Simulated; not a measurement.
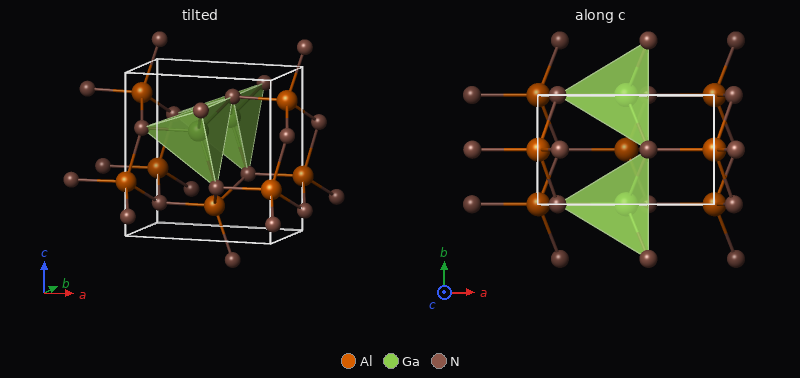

The figure gives a polyhedral picture of the atoms, viewed slightly off an axis and along the c axis. The lines enclose the conventional unit cell; boundary atoms appear with their images. A few atoms beyond the faces are included.

Al3GaN4, space group Pm (No. 6), a = 5.04 Å, b = 3.12 Å, c = 5.41 Å, α = 90.00°, β = 90.04°, γ = 90.00°.

Setup: difference of finished runs, DFT, HSE06, plane waves, PAW; plane-wave cutoff 420 eV.

> Does it come out as a metal, or with a gap?

An insulator at this level, with a gap of 4.93 eV.

The cell started as a structure type filled with these elements by a generator (whether the compound takes this form wasn't checked). Earlier steps of the study may have refined or changed the cell and positions. A calculation with the program used it as input.
